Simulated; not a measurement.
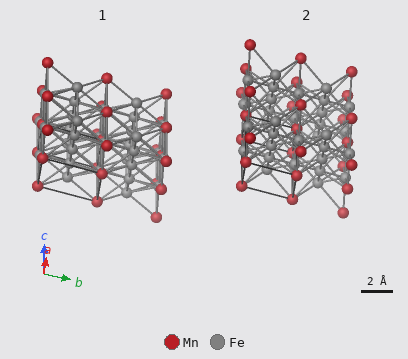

Two geometries of a crystal of MnFe3 (a generated structure, set up in P6/mmm) (coarse preliminary run), drawn at one scale. One is the start of a relaxation, the other its converged end. The picture is a ball-and-stick view of the cell of the calculation, repeated 2 × 2 × 2 with one cell outlined, seen from a free direction.

Level of theory: DFT PBE, scalar-relativistic, plane waves, PAW. Set-up: plane-wave cutoff 420 eV; k-point mesh 6 × 6 × 6; occupations gaussian; smearing width 0.1 eV; collinear spin; cell and atoms relaxed; force threshold 0.04 eV/Å; at most 70 steps.

### Which geometry has the lower energy?

Structure 1 is the relaxed one. The atoms keep their places relative to the cell (all moves are under 0.005 Å). The volume changes by −1.3 %, with a = b 4.046 → 4.730 Å (+16.9 %), c 3.348 → 2.418 Å (−27.8 %). Near-neighbour distances that change, for instance: Mn–Mn 3.348 → 2.418 Å, Fe–Fe 3.348 → 2.418 Å, Fe–Fe 2.023 → 2.365 Å, Fe–Mn 2.626 → 2.656 Å. The space group stays P6/mmm (No. 191). The energy falls by 1149 meV per atom in 11 accepted moves (13 points after the start). All forces vanish by symmetry, so only the cell relaxes. The pressure goes from 33.78 to 0.00 GPa. At 2 points the geometry stayed and the basis and grid were re-selected for the new cell (energy shift of 37.6 meV per atom at most each time). The program noted that the starting moments weren't kept. The run may lie on a higher electronic state than the lowest, so the end point isn't shown to be the ground-state structure. The run took 3.6 min on 1 thread of Intel(R) Xeon(R) 6975P-C (Granite Rapids), on a shared host, peak memory 0.95 GiB.
